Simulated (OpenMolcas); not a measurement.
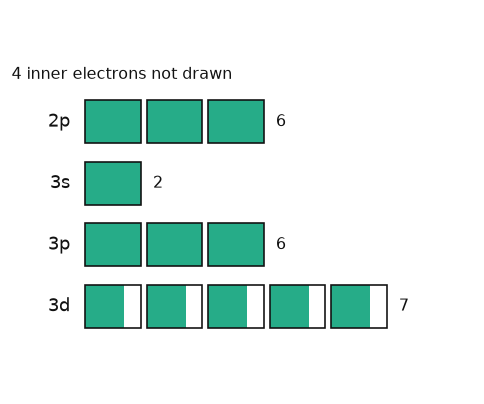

Figure 1. The outer shells of the leading configuration of the lowest level: a box for each of the 2l + 1 orbitals, shaded by the share of the shell that is filled, with the electron count at the right.

## Run report: Co²⁺ complex, multiconfigurational calculation (part 1 of 2)

System: Co²⁺ with 6 ligands (F; octahedron, 2.178 Å), embedded in Cs2NaYF6 by model potentials and point charges, whose field is part of the energies.
Method: state-averaged CASSCF, active space 7 electrons in the shell 3d, basis ANO-RCC-VTZP on the metal and ANO-RCC-VDZP on the ligands, DKH2 scalar Hamiltonian, spin-orbit coupling by RASSI with atomic mean-field integrals (OpenMolcas).

## Input
```
&GATEWAY
Basis set
Co.ANO-RCC-VTZP.
Co1 0.0 0.0 0.0 Angstrom
End of basis
Basis set
F.ANO-RCC-VDZP.
L1 2.178000 0.000000 0.000000 Angstrom
L2 0.000000 2.178000 0.000000 Angstrom
L3 0.000000 0.000000 2.178000 Angstrom
End of basis
Basis set
Na.EMB-AIMP.Ruiperez.7s4p.1s1p.ECP.Cs2NaYF6.
PseudoCharge
* 3 symmetry-unique lattice sites within 7.6 angstrom
End of basis
Basis set
Cs.EMB-AIMP.Ruiperez.0s.0s.ECP.Cs2NaYF6.
PseudoCharge
* 16 symmetry-unique lattice sites within 7.6 angstrom
End of basis
Basis set
F.EMB-AIMP.Ruiperez.0s.0s.ECP.Cs2NaYF6.
PseudoCharge
* 27 symmetry-unique lattice sites within 7.6 angstrom
End of basis
Basis set
Y.EMB-AIMP.Ruiperez.0s.0s.ECP.Cs2NaYF6.
PseudoCharge
* 6 symmetry-unique lattice sites within 7.6 angstrom
End of basis
Symmetry
XYZ
AngMom=0.0 0.0 0.0
AMFI
RICD
XField
1537 Angstrom 0
* Evjen-weighted lattice charges
&SEWARD
&RASSCF
FileOrb=start.orb
Symmetry=1
Spin=4
nActEl=7 0 0
Inactive=18 21
Ras2=5 0
CIRoot=10 10 1
SDav=10
CIMx=300
Iter=150 100
PrWF=0.3
OrbListing=Nothing
MaxOrb=0
LevShft=1.0
>>> COPY $Project.JobIph JOB001
&RASSCF
FileOrb=start.orb
Symmetry=1
Spin=2
nActEl=7 0 0
Inactive=18 21
Ras2=5 0
CIRoot=40 40 1
SDav=40
CIMx=300
Iter=150 100
PrWF=0.3
OrbListing=Nothing
MaxOrb=0
LevShft=1.0
>>> COPY $Project.JobIph JOB002
&RASSI
NrOfJobIphs=2 10 40
1 2 3 4 5 6 7 8 9 10
1 2 3 4 5 6 7 8 9 10 11 12 13 14 15 16 17 18 19 20 21 22 23 24 25 26 27
28 29 30 31 32 33 34 35 36 37 38 39 40
IphNames
JOB001
JOB002
EJob
SpinOrbit
DIPRint=1.0
SOCoupling=1000.0
Subsets=2
Property=9
'ANGMOM' 1 'ANGMOM' 2 'ANGMOM' 3 'MLTPL  1' 1 'MLTPL  1' 2 'MLTPL  1' 3
'AMFI' 1 'AMFI' 2 'AMFI' 3
SOProperty=3
'ANGMOM' 1 'ANGMOM' 2 'ANGMOM' 3
```

The file start.orb holds starting orbitals from an earlier step. A driver script formed the levels outside the program, from RASSI's spin-orbit matrix and the active-space energies, averaged over the components of each term or state.

Hardware: 1 thread of Arm Neoverse V1, 24 GiB of memory available, shared host.

Launched with:
```bash
OMP_NUM_THREADS=1 MOLCAS_MEM=2457 MOLCAS_PROJECT=a pymolcas a.inp > a.log  # once for each step of the input, in one work folder
```

## The program's output (extracts)
```
--- SEWARD ---
Basis set label: CO.ANO-RCC...6S5P3D2F1G.

      Electronic valence basis set:
      ------------------
      Associated Effective Charge  27.000000 au
      Associated Actual Charge     27.000000 au
      Nuclear Model: Point charge

      Shell  nPrim  nBasis  Cartesian Spherical Contaminant
         s      21       6        X
         p      15       5        X
         d      10       3                 X
         f       6       2                 X
         g       4       1                 X
                  Relativistic Douglas-Kroll-Hess integrals:
                    - DKH order of Hamiltonian: 2
                    - DKH order of Properties : 0
                  Atomic mean-field integrals
--- RASSCF ---
Wave function specifications:
      -----------------------------

      Number of closed shell electrons          78
      Number of electrons in active shells       7
      Max number of holes in RAS1 space          0
      Max nr of electrons in RAS3 space          0
      Number of inactive orbitals               39
      Number of active orbitals                  5
      Number of secondary orbitals             123
      Spin quantum number                      1.5
      State symmetry                             1
Orbital specifications:
      -----------------------

      Symmetry species                           1   2
                                                ag  au
      Frozen orbitals                            0   0
      Inactive orbitals                         18  21
      Active orbitals                            5   0
      RAS1 orbitals                              0   0
      RAS2 orbitals                              5   0
      RAS3 orbitals                              0   0
      Secondary orbitals                        61  62
      Deleted orbitals                           0   0
      Number of basis functions                 84  83
      Number of CSFs                            10
      Number of root(s) required                10
      Iter CI   SX   CI       RASSCF       Energy    max ROT     max BLB   max BLB  Level Ln srch  Step   QN
          iter iter root      energy       change     param      element    value   shift minimum  type update
 Nr of preliminary CI iterations:   1
      Total energies have been shifted. Add                -1000.00 au
        1   1   13    0  -989.52705729    0.00E+00  -5.47E-02   17  66 1 -3.84E-01*  1.18   0.00    SX    NO
        2   1   13    0  -990.22578532   -6.99E-01* -3.26E-02    9  22 2  8.67E-02*  0.86   0.00    SX    NO
        3   1   12    0  -990.28572193   -5.99E-02* -1.20E-02   21  24 2  3.57E-02*  0.81   0.00    SX    NO
        4   1   11    0  -990.29352492   -7.80E-03* -5.85E-03   21  24 2  2.12E-02*  0.79   0.00    SX    NO
        5   1   11    0  -990.29545958   -1.93E-03* -6.13E-03   21  24 2  1.25E-02*  0.79   2.09    LS   YES
        6   1   10    0  -990.29618269   -7.23E-04* -2.24E-03    4  32 2 -1.16E-02*  0.78   1.04    QN   YES
        7   1   10    0  -990.29638606   -2.03E-04*  1.42E-03   21  27 1 -2.73E-03*  0.78   1.15    QN   YES
        8   1    9    0  -990.29645012   -6.41E-05* -4.22E-04    5  33 2  1.05E-03*  0.78   1.28    QN   YES
        9   1    8    0  -990.29645564   -5.52E-06*  5.31E-05    4  32 2  2.32E-04*  0.78   1.09    QN   YES
       10   1    7    0  -990.29645589   -2.52E-07*  7.95E-05    9  22 2 -6.92E-05   0.78   2.50    LS   YES
       11   1    8    0  -990.29645572    1.67E-07*  4.03E-05    4  32 2 -3.01E-04*  0.78   0.28    LS   YES
       12   1    7    0  -990.29645590   -1.74E-07* -2.73E-05    4  32 2 -1.39E-04*  0.78   1.62    QN   YES
       13   1    6    0  -990.29645594   -4.46E-08*  8.53E-06   18  33 1 -2.32E-05   0.78   1.10    QN   YES
       14   1    5    0  -990.29645595   -5.29E-09  -6.81E-06   18  33 1 -1.15E-05   0.78   1.09    QN   YES
      Convergence after 14 iterations
       15   1    5    0  -990.29645595   -8.68E-10  -6.81E-06    6  44 2 -3.13E-06   0.78   1.09    QN   YES
      Natural orbitals and occupation numbers for root  1
      sym 1:   1.133361   1.866639   1.000000   1.866639   1.133361
      Natural orbitals and occupation numbers for root  2
      sym 1:   1.866686   1.866686   1.133314   1.133314   1.000000
      Natural orbitals and occupation numbers for root  3
      sym 1:   1.866684   1.133316   1.133316   1.866684   1.000000
::    RASSCF root number  1 Total energy:  -1990.33522552
::    RASSCF root number  2 Total energy:  -1990.33522552
::    RASSCF root number  3 Total energy:  -1990.33522552
::    RASSCF root number  4 Total energy:  -1990.31718576
::    RASSCF root number  5 Total energy:  -1990.31718576
::    RASSCF root number  6 Total energy:  -1990.31718576
::    RASSCF root number  7 Total energy:  -1990.29546216
::    RASSCF root number  8 Total energy:  -1990.23728782
::    RASSCF root number  9 Total energy:  -1990.23728782
::    RASSCF root number 10 Total energy:  -1990.23728782
--- RASSCF ---
Wave function specifications:
      -----------------------------

      Number of closed shell electrons          78
      Number of electrons in active shells       7
      Max number of holes in RAS1 space          0
      Max nr of electrons in RAS3 space          0
      Number of inactive orbitals               39
      Number of active orbitals                  5
      Number of secondary orbitals             123
      Spin quantum number                      0.5
      State symmetry                             1
Orbital specifications:
      -----------------------

      Symmetry species                           1   2
                                                ag  au
      Frozen orbitals                            0   0
      Inactive orbitals                         18  21
      Active orbitals                            5   0
      RAS1 orbitals                              0   0
      RAS2 orbitals                              5   0
      RAS3 orbitals                              0   0
      Secondary orbitals                        61  62
      Deleted orbitals                           0   0
      Number of basis functions                 84  83
      Number of CSFs                            40
      Number of root(s) required                40
      Iter CI   SX   CI       RASSCF       Energy    max ROT     max BLB   max BLB  Level Ln srch  Step   QN
          iter iter root      energy       change     param      element    value   shift minimum  type update
 Nr of preliminary CI iterations:   1
      Total energies have been shifted. Add                -1000.00 au
        1   1    9    0  -990.17603365    0.00E+00  -8.25E-03   23  29 1 -1.55E-02*  0.79   0.00    SX    NO
        2   1   10    0  -990.17651932   -4.86E-04*  4.85E-03    9  32 2 -1.04E-02*  0.80   0.00    SX    NO
        3   1    9    0  -990.17660681   -8.75E-05* -1.63E-03   23  29 1 -2.74E-03*  0.79   0.00    SX    NO
        4   1    9    0  -990.17662437   -1.76E-05*  1.04E-03    9  32 2 -1.93E-03*  0.79   0.00    SX    NO
        5   1    8    0  -990.17662806   -3.69E-06* -5.30E-04   23  29 1 -5.42E-04*  0.79   0.96    QN   YES
        6   1    7    0  -990.17662896   -8.99E-07* -7.92E-04    9  32 2  1.23E-04*  0.79   2.50    LS   YES
        7   1    8    0  -990.17662819    7.71E-07* -4.37E-04   23  29 1  5.87E-04*  0.79   0.21    LS   YES
        8   1    7    0  -990.17662894   -7.54E-07* -1.70E-04   23  29 1  2.14E-04*  0.79   1.45    QN   YES
        9   1    6    0  -990.17662903   -8.50E-08* -6.04E-06   19  22 2  2.02E-05   0.79   1.04    QN   YES
       10   1    6    0  -990.17662903   -9.31E-09  -8.91E-06   21  24 2  1.26E-05   0.79   1.05    QN   YES
      Convergence after 10 iterations
       11   1    6    0  -990.17662904   -1.63E-09  -8.91E-06   23  29 1 -4.01E-06   0.79   1.05    QN   YES
      Natural orbitals and occupation numbers for root  1
      sym 1:   1.858955   1.915903   1.887521   1.052225   0.285396
      Natural orbitals and occupation numbers for root  2
      sym 1:   1.859017   1.915964   1.887398   0.285396   1.052225
      Natural orbitals and occupation numbers for root  3
      sym 1:   0.802445   1.701580   1.701598   1.277420   1.516958
::    RASSCF root number  1 Total energy:  -1990.25689656
::    RASSCF root number  2 Total energy:  -1990.25689656
::    RASSCF root number  3 Total energy:  -1990.24439518
::    RASSCF root number  4 Total energy:  -1990.24439518
::    RASSCF root number  5 Total energy:  -1990.24439518
::    RASSCF root number  6 Total energy:  -1990.24418780
::    RASSCF root number  7 Total energy:  -1990.24418780
::    RASSCF root number  8 Total energy:  -1990.24418780
::    RASSCF root number  9 Total energy:  -1990.23397177
::    RASSCF root number 10 Total energy:  -1990.21903837
::    RASSCF root number 11 Total energy:  -1990.21903837
::    RASSCF root number 12 Total energy:  -1990.21903837
::    RASSCF root number 13 Total energy:  -1990.21174420
::    RASSCF root number 14 Total energy:  -1990.21174420
::    RASSCF root number 15 Total energy:  -1990.21174420
::    RASSCF root number 16 Total energy:  -1990.21141798
::    RASSCF root number 17 Total energy:  -1990.21141798
::    RASSCF root number 18 Total energy:  -1990.21141798
::    RASSCF root number 19 Total energy:  -1990.20423725
::    RASSCF root number 20 Total energy:  -1990.20423725
::    RASSCF root number 21 Total energy:  -1990.19436834
::    RASSCF root number 22 Total energy:  -1990.19436834
::    RASSCF root number 23 Total energy:  -1990.19401585
::    RASSCF root number 24 Total energy:  -1990.19401585
::    RASSCF root number 25 Total energy:  -1990.19401585
::    RASSCF root number 26 Total energy:  -1990.19236455
::    RASSCF root number 27 Total energy:  -1990.19236455
::    RASSCF root number 28 Total energy:  -1990.19236455
::    RASSCF root number 29 Total energy:  -1990.12809525
::    RASSCF root number 30 Total energy:  -1990.12809525
```

(Continued in part 2.) Outcome of the run: converged.

The OpenMolcas run behind this (15 atoms in its input) needed 35 s on one thread of Arm Neoverse V1. The machine was shared with other jobs.
